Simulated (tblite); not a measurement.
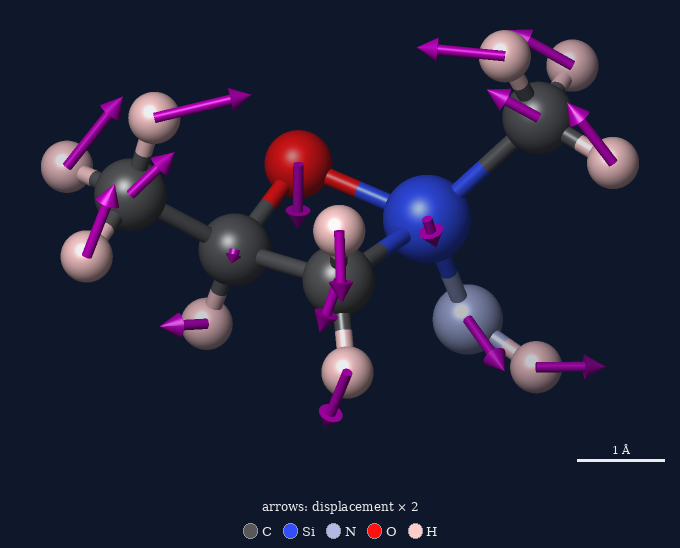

This is a relaxation of C₄H₁₀NOSi (multiplicity 2). The starting structure is drawn; purple arrows show the displacements, 2 times their true length. The two geometries are superimposed by the best rigid fit.

The picture is a ball-and-stick view, seen at a tilt.

Computed with GFN2-xTB geometry optimisation, gas phase in tblite 0.8.0. 

> What did the optimiser do to the structure, and how much energy did it gain?

The atom that moves furthest after the best rigid fit is an H atom (0.57 Å). By element the largest moves are H 0.57 Å, N 0.44 Å, O 0.42 Å, C 0.36 Å, Si 0.21 Å. Near-neighbour distances that change, for instance: C–Si 1.853 → 2.012 Å, C–Si 1.821 → 1.905 Å, N–Si 1.731 → 1.653 Å, C–C 1.581 → 1.509 Å. Among the angles between lasting bonds that change: Si–N–H 108.3° → 122.1°, C–Si–N 116.8° → 128.1°, C–Si–N 114.2° → 104.0°. Among other motions, torsion angles change about N–Si by about 35°, C–Si by about 20°. The energy falls by 0.614 eV in 86 geometry steps.

The GFN2-xTB geometry optimisation behind this (17 atoms in its input) took 0.78 s on one thread of Intel Xeon at 2.7 GHz, with a peak memory of 0.18 GiB. The host was shared with other jobs, which can slow a run.
